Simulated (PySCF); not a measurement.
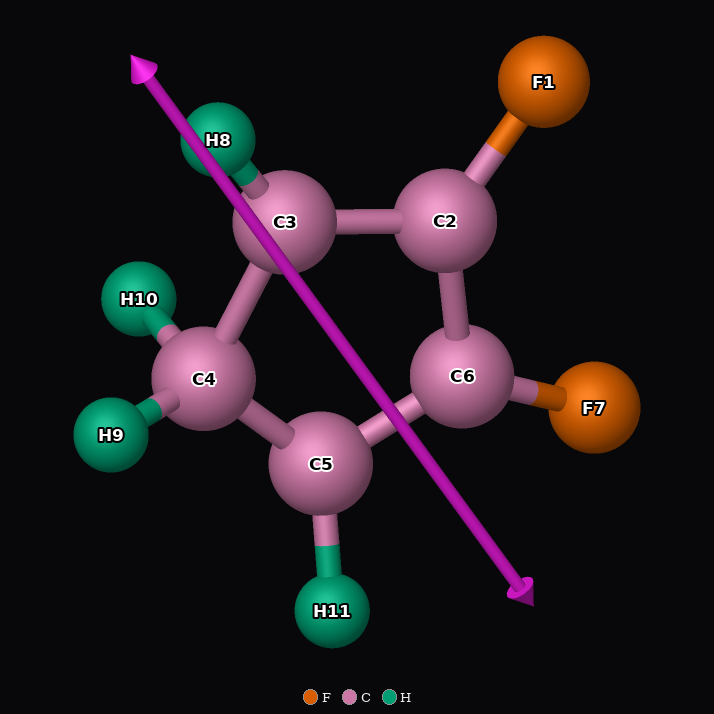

The double arrow shows the direction of the transition dipole to excited singlet state 4 (its length means nothing). Geometry: a distorted geometry made from a computed GFN2-xTB structure, not a minimum. Method: TDDFT PBE0/def2-SVPD, vertical, gas phase, core orbitals frozen in the response (PySCF 2.14.0).

Where does the transition lie, and how strong is it?

6.40 eV (194 nm), oscillator strength 0.038, mainly HOMO → LUMO+2 (weight 0.68); transition dipole 1.24 D.

Run time: the TDDFT PBE0/def2-SVPD run behind this (11 atoms in its input) took 19 s (wall time) on one thread (processor not recorded).
